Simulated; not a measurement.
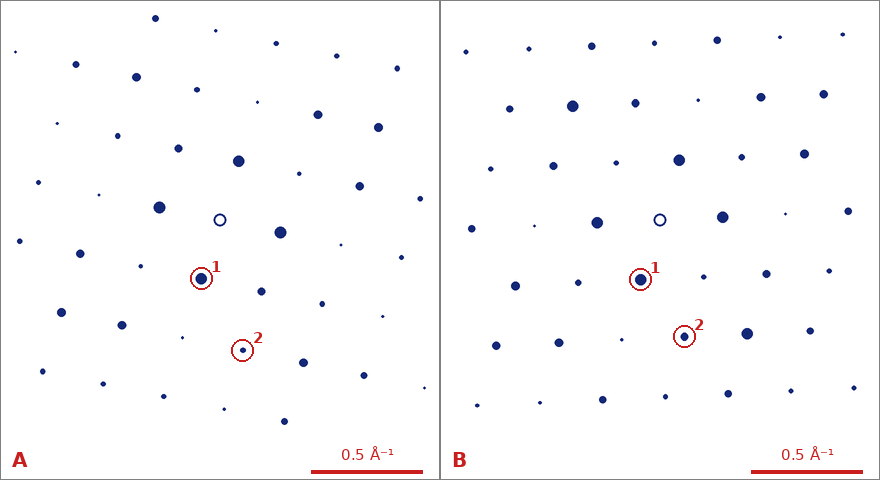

Kinematic electron diffraction patterns (200 kV, B = 0.5 Å², same scale) along [111] of the run's own cell, for the start and the end of one relaxation of Br with DFT, PAW plane waves, pbe. k mesh 8×8×4. The start is a generated model structure, and the relaxation ends in the nearest stationary point of its symmetry, not necessarily the ground state. Spot 1 is -1 0 1 and spot 2 is -2 -1 3 in both.

Start structure:

```
Br
1.0
     3.35405    2.39956    0.00000
     3.35405   -2.39956    0.00000
     0.00000    0.00000   -8.75572
Br
4
Direct
  0.13000 0.87000 0.90000
  0.37000 0.63000 0.40000
  0.87000 0.13000 0.10000
  0.63000 0.37000 0.60000
```

Which pattern belongs to the start structure, and which to the relaxed one?

Answer. A is the start: its cell gives d(1) = 3.565 Å, d(2) = 1.665 Å and an angle of 27.7°. B is the relaxed structure, with d(1) = 3.503 Å (-1.7 %), d(2) = 1.844 Å (+10.8 %) and 29.6°.

Name reflections whose intensity changes strongly on relaxation.

Answer. 1 1 -2 goes from 22 to 2.7 % of the strongest spot; 1 -1 0 goes from 0.76 to 9.1 % of the strongest spot; 1 2 -3 goes from 4.1 to 24 % of the strongest spot.

Summarise the relaxation behind the change.

Answer. The volume changed by +14.0 % to 40.15 Å³ an atom; with the mean shift removed, the atoms moved by up to 0.17 Å relative to the cell; the space group stayed Cmce (No. 64); the free energy fell by 190 meV an atom. Relaxed cell: a = 4.815 Å, b = 4.815 Å, c = 8.720 Å, α = 90.00°, β = 90.00°, γ = 52.60°.

Time and hardware: the run behind this (4 atoms in its input) took 86 s of wall time on 2 threads of Arm Neoverse V2, with a peak memory of 0.48 GiB. Command: `dft run input.yaml --threads 2 --pin off --max-ram 3584MiB --backend cpu --events-out ev --progress --plain --runs-dir out`. The host was shared, and the program was a development build.
